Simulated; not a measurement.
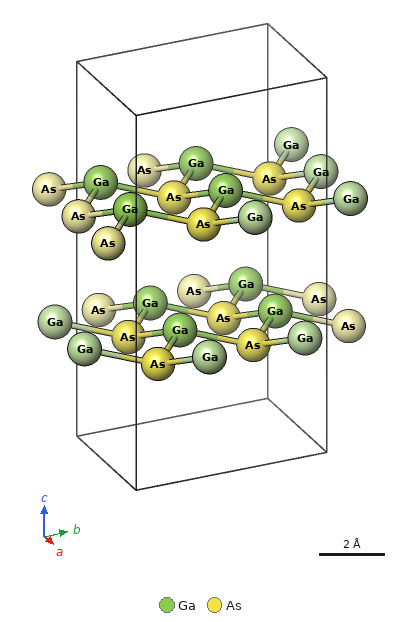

*The structure as given in the input (ball-and-stick view of the 2 × 2 repeat of the cell, with the vacuum cut short, seen slightly off an axis; neighbours outside the cell are drawn fainter).*

## Single-point calculation of GaAs

GaAs (slab, 4 atoms in the cell), computed with DFT PBE+D3(BJ), scalar-relativistic, plane waves, PAW, PAW set soft_1, no spin polarisation.

Figures and captions count atoms from 1; the log counts them from 0 in places.

### Input
```yaml
crystal:
  lattice:
    - [4.0241507464, 0.0, 0.0]
    - [-2.0120753732, 3.4850167751, 0.0]
    - [0.0, 0.0, 18.675206461]
  atoms:
    - { symbol: Ga, position: [0.3333333333, 0.6666666667, 0.2724255414] }
    - { symbol: As, position: [0.6666666667, 0.3333333333, 0.2409611915] }
    - { symbol: Ga, position: [0.4444444444, 1.1111111111, 0.4988007217] }
    - { symbol: As, position: [0.7777777778, 0.7777777778, 0.4673363718] }
basis:
  ecutwfc: 420
kpoints:
  mp_grid: { grid: [9, 9, 1] }
hamiltonian:
  xc: pbe
  pseudopotentials: { kind: paw, paw: { folder: soft_1 } }
  dispersion: d3bj
scf:
  occupations: { method: gaussian, width: 0.05 }
output:
  forces: true
  eigenvalues: true
  write_density: true
  write_potential: true
  elf: true
  volumetric_format: npy
efield:
  axis: 3
  dipole_correction: true
  ramp_width: 0.04
```

Run on 1 thread of Arm Neoverse N1, 24 GiB of memory available, shared host.

Launched with:
```bash
dft run input.yaml --threads 1 --pin off --max-ram 3072MiB --backend cpu --events-out ev --progress --plain --runs-dir out
```

### Log
```
Engine: dft, aarch64-unknown-linux-gnu
Pseudopotentials: kind: paw
Pseudopotential: Ga, paw, valence charge 13, recommended cutoff 420 eV (normal), [file]
Pseudopotential: As, paw, valence charge 15, recommended cutoff 420 eV (normal), [file]
Functional definition: PBE
  parameter kappa = 0.804
  parameter beta = 0.06672455060314922
  exchange = pbe_x(kappa = kappa, mu = beta*pi^2/3)
  correlation = pbe_c(beta = beta)
Crystal: 4 atoms, lattice volume = 261.905 Å³
Basis set: ecut = 420 eV, 5151 PW (Γ), exchange–correlation on 54×54×250 points (8 copies of the dense FFT grid, shifted against one another)
Bands: 34, of which v1, the nominal top of the filled ones, is band 28 counted from 1 (27 counted from 0)
Symmetry: 1 space group operations
Space group: P1 (ITA 1), of the structure as read, at distance tolerance 6.4e-5 Å
k-points: 41 of 81 (time reversal used)
Non-local potential: Ga, projectors of the file, l = 0: 2, l = 1: 2, l = 2: 3, l = 3: 1
Non-local potential: As, projectors of the file, l = 0: 2, l = 1: 2, l = 2: 3, l = 3: 1
PAW form: soft (Blöchl's): semilocal exchange-correlation on the pseudo side does not see the compensation charge
PAW one-centre angular grid: Ga, 590 points (default); XC on 64 Gauss nodes
PAW one-centre angular grid: As, 590 points (default); XC on 64 Gauss nodes
Initial density: superposition of atomic densities (neutral atoms: chi_scale 0, normalization atom)
Initial wavefunctions: pseudopotential atomic-orbital guess
Functional: x = pbe(κ = 0.804, μ = 0.2195149727645171), c = pbe(β = 0.06672455060314922)
SCF iter   1: F=—  HF=-17279.429378 eV  |F-HF|=—  |Δ(HF+E_count)|=         —  Δρ=2.32e-2  dr2=2.28e0  ethr=3.10e-3  p=0.000 e·Å  D=6.09e-6 V/Å  ΔV_dip=-0.00 eV  dr2_dipole=2.23e-1  V_vac-E_F(+/−)=5.94/5.94 eV  ⟨swp⟩=6.8  Hψ=6335  notcnv=0
efield: sawtooth ramp at fractional position 0.8499 (placed from the atoms, in the widest stretch of the axis that holds none; the zero of the levels goes with the place), width 0.0400; the density the first Hamiltonian is built on has a dipole p = 0.000 e·Å; the dipole correction subtracts the counter field D = 6.09e-6 V/Å, which shifts the + side's vacuum level by -0.00 eV against the − side's; the planar-averaged density in the ramp window peaks in size at 4.9e-6 e/Å³
preconditioner: auto → Resta (q_TF=auto, 2.110 Å⁻¹)  ε∞=2.0  [insulator: Δε(μ)=1.180 eV  Ē_g=13.662 eV  σ=0.050 eV  W_gap=1.00  n_scr=54 (ndim 8)  ℏωp=13.8 eV  f_vac=0.546  D(μ)=0.00/eV (n_scr^D=0)  ε∞_Penn≈2.0  vacuum switching on, ρ_ref=1.4e-2 e/Å³]
SCF iter   2: F=—  HF=-17279.001267 eV  |F-HF|=—  |Δ(HF+E_count)|=   4.28e-1  Δρ=1.17e-2  dr2=7.47e-1  ethr=3.10e-3  p=0.221 e·Å  D=1.53e-1 V/Å  ΔV_dip=-2.86 eV  dr2_dipole=2.90e-1  V_vac-E_F(+/−)=3.59/6.44 eV  ⟨swp⟩=3.7  Hψ=2685  notcnv=0  defer=62
preconditioner: auto → LDOS  [insulator: Δε(μ)=0.308 eV  Ē_g=13.915 eV  σ=0.050 eV  W_gap=0.52  n_scr=54 (ndim 8)  ℏωp=13.8 eV  f_vac=0.551  D(μ)=0.64/eV (n_scr^D=2)  ε∞_Penn≈2.0  β→1.0]
SCF iter   3: F=—  HF=-17278.879371 eV  |F-HF|=—  |Δ(HF+E_count)|=   1.22e-1  Δρ=3.59e-3  dr2=3.99e-2  ethr=1.33e-3  p=0.114 e·Å  D=7.87e-2 V/Å  ΔV_dip=-1.47 eV  dr2_dipole=1.29e-3  V_vac-E_F(+/−)=4.02/5.49 eV  ⟨swp⟩=3.6  Hψ=2810  notcnv=0  defer=68
SCF iter   4: F=—  HF=-17278.883904 eV  |F-HF|=—  |Δ(HF+E_count)|=   4.53e-3  Δρ=1.72e-3  dr2=3.25e-2  ethr=7.12e-5  p=0.123 e·Å  D=8.50e-2 V/Å  ΔV_dip=-1.59 eV  dr2_dipole=1.13e-3  V_vac-E_F(+/−)=3.74/5.33 eV  ⟨swp⟩=3.1  Hψ=2726  notcnv=0  defer=68
SCF iter   5: F=—  HF=-17278.879356 eV  |F-HF|=—  |Δ(HF+E_count)|=   4.55e-3  Δρ=8.20e-4  dr2=8.69e-3  ethr=5.81e-5  p=0.115 e·Å  D=7.92e-2 V/Å  ΔV_dip=-1.48 eV  dr2_dipole=3.84e-5  V_vac-E_F(+/−)=3.91/5.39 eV  ⟨swp⟩=2.9  Hψ=1847  notcnv=0  defer=69
SCF iter   6: F=—  HF=-17278.877924 eV  |F-HF|=—  |Δ(HF+E_count)|=   1.43e-3  Δρ=2.67e-4  dr2=7.29e-4  ethr=1.55e-5  p=0.114 e·Å  D=7.91e-2 V/Å  ΔV_dip=-1.48 eV  dr2_dipole=1.28e-5  V_vac-E_F(+/−)=3.86/5.34 eV  ⟨swp⟩=2.0  Hψ=1498  notcnv=0  defer=69
SCF iter   7: F=—  HF=-17278.877853 eV  |F-HF|=—  |Δ(HF+E_count)|=   7.08e-5  Δρ=6.92e-5  dr2=3.50e-5  ethr=1.30e-6  p=0.114 e·Å  D=7.87e-2 V/Å  ΔV_dip=-1.47 eV  dr2_dipole=3.52e-6  V_vac-E_F(+/−)=3.84/5.31 eV  ⟨swp⟩=2.0  Hψ=1521  notcnv=0  defer=69
SCF iter   8: F=—  HF=-17278.877825 eV  |F-HF|=—  |Δ(HF+E_count)|=   2.88e-5  Δρ=1.39e-5  dr2=4.59e-7  ethr=6.25e-8  p=0.113 e·Å  D=7.84e-2 V/Å  ΔV_dip=-1.46 eV  dr2_dipole=1.46e-8  V_vac-E_F(+/−)=3.84/5.31 eV  ⟨swp⟩=2.0  Hψ=2121  notcnv=0  defer=69
SCF iter   9: F=-17278.877825 eV  HF=-17278.877825 eV  |F-HF|=1.16e-8  |Δ(HF+E_count)|=   2.20e-7  Δρ=3.92e-6  dr2=5.85e-8  ethr=1.79e-10  p=0.113 e·Å  D=7.84e-2 V/Å  ΔV_dip=-1.46 eV  dr2_dipole=1.27e-8  V_vac-E_F(+/−)=3.84/5.31 eV  ⟨swp⟩=18.1  Hψ=13160  notcnv=0
SCF 1 converged in 9 iterations: F = -17278.877825 eV  dr2 = 5.85e-8
  Residual-converged pass: ⟨swp⟩=1.0  Hψ=1558  notcnv=0  max |occ|·‖R‖ = 6.9e-9 eV (tolerance 1.0e-8 eV)  dr2=5.85e-8  dr2_onsite=3.57e-8  max |Δocc| = 8.0e-28
  greatest PAW one-centre occupation: 0.999 electrons in one spin orbital (limit 2), on the As atom at site 3 (counted from 0), in its partial waves of l = 2
```

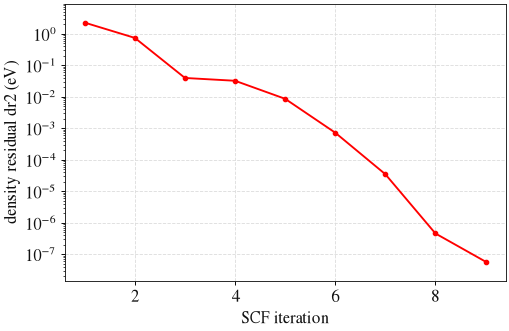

*Convergence of the self-consistent field: density residual dr2 against the SCF iteration.*

The residual falls at every step.

```
SCF converged after 9 iterations
Free energy (F): -17278.877825 eV
Harris-Foulkes:  -17278.877825 eV  (|F-HF|=1.16e-8)
Internal energy: -17278.877825 eV  (E = F + TS)
E sigma→0 (E₀):  -17278.877825 eV
Fermi energy:    -0.241205 eV
Dipole field:    D = 0.078495 V/Å  (p = 0.113612 e·Å, saw-weighted, corrected)
Work function:   Φ+ = 3.8418 eV   Φ− = 5.3078 eV
Levels:          The Fermi level and band energies are counted from a zero that moves with the ramp; work functions are not
--- Per-component energies (eV) ---
  E_band       = -1094.923770
  E_kinetic    = 415.044891
  E_local      = -30863.358707  (includes V_loc(G=0)·N_el)
  E_nonlocal   = -975.783427
  E_hartree    = 15807.432938
  E_xc         = -265.506431
  E_vxc        = -256.421818  (∫ρ·V_xc dr)
  E_paw        = -8004.740836  (= ΣΔE_a)
  E_vpaw       = -1029.356156  (= ΣTr[D̂ρ^β])
  E_aug_tail   = -0.000426  (compensation charges beyond the density's cutoff)
  E_efield     = 0.004459  (sawtooth field / dipole correction)
  E_vefield    = 0.101165  (∫n·V_field dr)
  E_ewald      = 6608.758273
  E_disp       = -0.728558  (pairwise vdW)
  E_smearing   = -0.000000  (= −TS)
  E_closure    = 0.000000  (closes the sum)
  Σ components = -17278.877825   (vs F -17278.877825, Δ=0.00e0)
--- Forces (eV/Å), atoms counted from 1 ---
  atom   1  Ga     0.01864320     0.01975741     0.11306731
  atom   2  As     0.01454402    -0.04200307     0.01067564
  atom   3  Ga     0.02091137    -0.00251635    -0.01666937
  atom   4  As    -0.05409802     0.02476339    -0.10714519
  max |Σ_I F_I| component: 7.16e-5 eV/Å
--- Band table (eV; the first three rows and the last of 41) ---
  k-point 0: bands = ["-35.7391", "-35.7388", "-35.7053", "-35.7050", "-35.7022", "-35.0260", "-35.0254", "-34.9891", "-34.9880", "-34.9843", "-15.6596", "-15.5608", "-15.5600", "-15.5015", "-15.4999", "-14.9589", "-14.8600", "-14.8593", "-14.8004", "-14.7997", "-12.3682", "-11.6438", "-3.9660", "-2.8032", "-1.3241", "-1.3171", "-0.6076", "-0.6053", "0.0473", "0.7111", "2.1831", "3.7049", "3.8276", "3.8481"]
  k-point 1: bands = ["-35.7389", "-35.7388", "-35.7053", "-35.7050", "-35.7021", "-35.0260", "-35.0253", "-34.9891", "-34.9881", "-34.9842", "-15.6559", "-15.5638", "-15.5596", "-15.5028", "-15.4971", "-14.9552", "-14.8637", "-14.8582", "-14.8014", "-14.7972", "-12.2520", "-11.5280", "-3.9851", "-3.0677", "-2.2772", "-1.6089", "-1.5516", "-0.8381", "0.9913", "1.7220", "2.3315", "3.6141", "3.8502", "4.2682"]
  k-point 2: bands = ["-35.7389", "-35.7386", "-35.7054", "-35.7051", "-35.7019", "-35.0261", "-35.0249", "-34.9892", "-34.9882", "-34.9840", "-15.6479", "-15.5720", "-15.5575", "-15.5069", "-15.4884", "-14.9474", "-14.8717", "-14.8563", "-14.8056", "-14.7884", "-11.9187", "-11.1956", "-4.7732", "-4.0896", "-2.8912", "-2.0349", "-1.8136", "-1.3164", "1.3597", "2.1237", "2.3494", "3.5879", "4.0868", "4.7252"]
  k-point 40: bands = ["-35.7393", "-35.7378", "-35.7054", "-35.7053", "-35.7015", "-35.0258", "-35.0248", "-34.9895", "-34.9880", "-34.9836", "-15.6392", "-15.5808", "-15.5564", "-15.5127", "-15.4735", "-14.9384", "-14.8801", "-14.8561", "-14.8119", "-14.7729", "-11.1258", "-10.4060", "-6.6580", "-5.9388", "-3.1533", "-2.4637", "-2.0973", "-1.0082", "0.9083", "1.8130", "2.3251", "3.0533", "4.7648", "5.6412"]
```

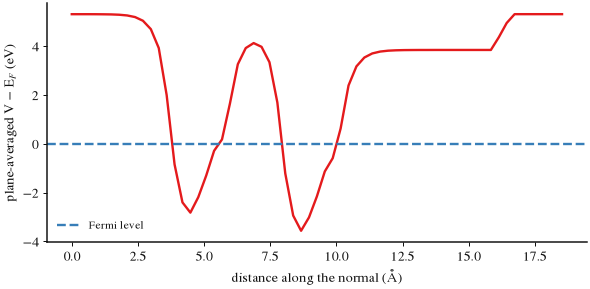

*Plane average of the electrostatic potential energy of an electron across the cell, from the Fermi level.*

The vacuum level lies 3.84 eV above the Fermi level on the upper side and 5.31 eV on the lower.

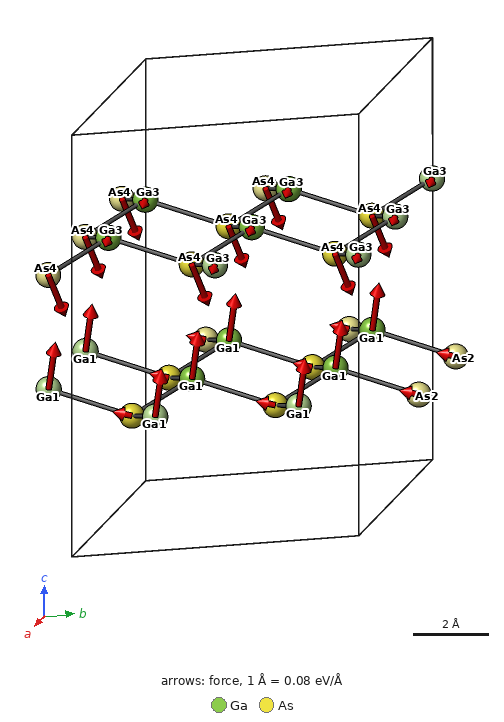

*Forces on the atoms as red arrows (ball-and-stick view of the 2 × 2 repeat of the cell, with the vacuum cut short, seen slightly off an axis; neighbours outside the cell are drawn fainter; atoms are numbered from 1 in the order of the input).*

The largest act on As4 (0.12 eV/Å); Ga1 (0.12 eV/Å); As2 (0.05 eV/Å). The geometry is not a stationary point of this energy.

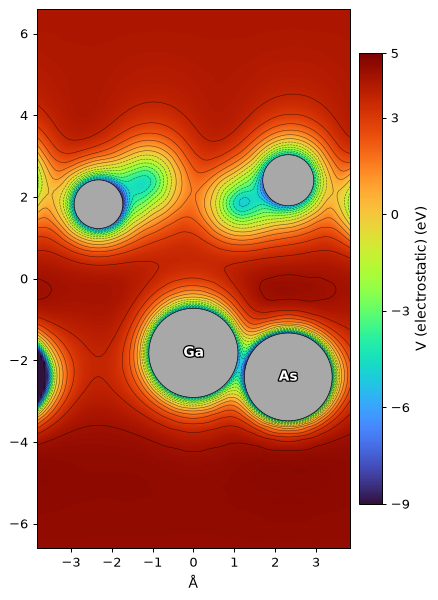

*Electrostatic potential (local pseudopotential plus Hartree) felt by an electron on the (110) plane of the calculation cell, a cut from vacuum to vacuum. Grey discs, where drawn, cover atomic cores.*

Core electrons are frozen (PAW), so the fields are smoothed inside the atomic spheres.

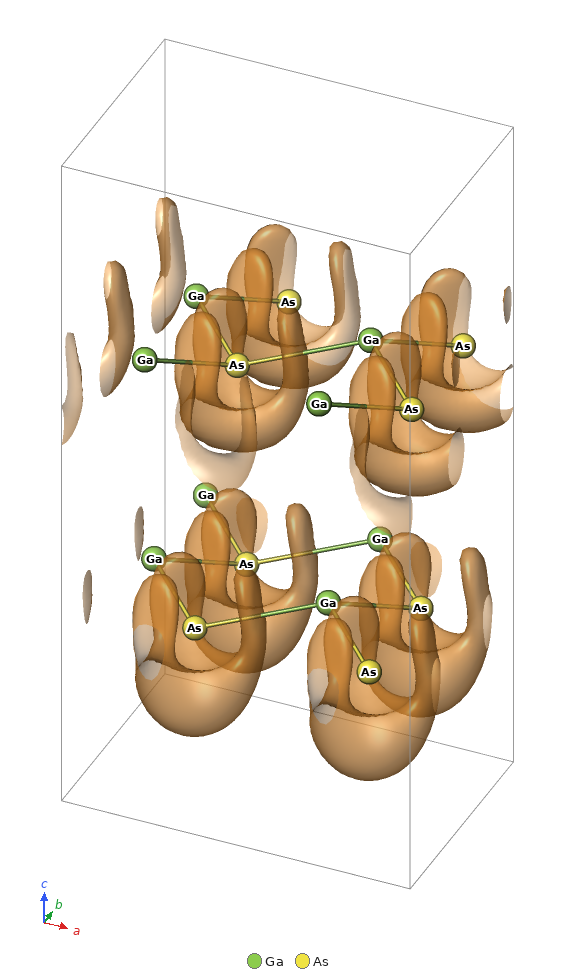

*Isosurface of the ELF at 0.7 (orange), seen slightly off an axis. Only the valence region is drawn (cores and ρ < 0.01 e/Å³ removed). Sticks mark near contacts.*

Counts are for one cell; the picture repeats the cell along the surface. Profiles from the grid: Ga–As (2.40 Å): the ELF is about 0.70 at the midpoint.

### Key numbers

- outcome: converged
- electrons treated: 56
- free energy: −17278.8778 eV
- work function, top face: 3.84 eV
- work function, bottom face: 5.31 eV
- Fermi energy: −0.241 eV
- gap on the k-point mesh: 0.58 eV
- work function (upper face): 3.84 eV
- largest force (length of the vector): 0.123 eV/Å
- wall time: 78 s
- peak memory: 0.56 GiB
